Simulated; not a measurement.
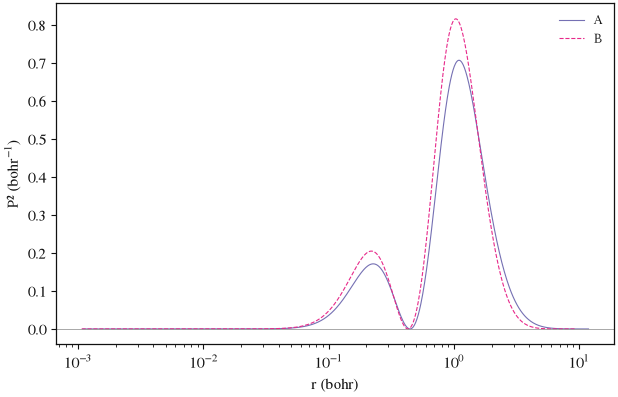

Two nuclei with the same 46 electrons, [Kr] 4d10, were computed: Ag⁺; Pd. Theory: scalar-relativistic Kohn-Sham, PBE, spin-polarised, spherical densities, finite nucleus (computed with the in-house radial solver).

The plot shows P² of the 4d down orbital in both runs (large components where relativistic).

Q: Which curve belongs to which run?

Answer: A is Pd (⟨r⟩ = 1.59 bohr, eigenvalue −4.05 eV); B is Ag⁺ (⟨r⟩ = 1.39 bohr, eigenvalue −15.6 eV). The larger nuclear charge pulls the orbital in.

Run times: of two timed runs behind this, the shorter took 11 s of wall time and the longer 15 s, on one thread (processor not recorded).
